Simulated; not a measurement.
# Layer-resolved density of states of I/Hf(0001)

The density of states of I/Hf(0001), projected onto the atoms of each layer (PBE, 6 × 6 k-points in the plane). Symbols along the top name the layers, the dashed line is the Fermi level. The brightest or darkest 1 % of values share one colour.

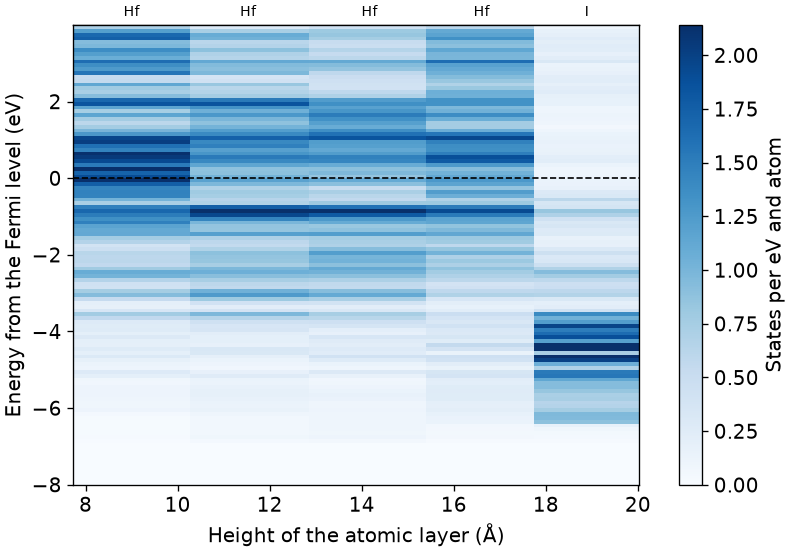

The filled I states in this window gather around −4.4 eV: 46 % of them lie within 0.75 eV of it. Within 1 eV of the Fermi level the Hf layer at 9.0 Å has the most states, 1.68 per eV and atom, and the I layer at 18.9 Å the fewest, 0.27. There is one I atom to 17.7 Å² of surface. I sits on the upper face alone, in hcp hollows; whether it would rather sit elsewhere isn't told here. The lower face is bare. Spin–orbit coupling is left out.

Unless a measurement is named, the values are calculated.

Measured cost: 14 min on 4 threads of Intel Xeon Platinum 8375C at 2.90GHz (Ice Lake), shared host (relaxation of atoms and DOS, PBE, Hf8I, 18 atoms, k-mesh 6×6×1, cutoff 420 eV).
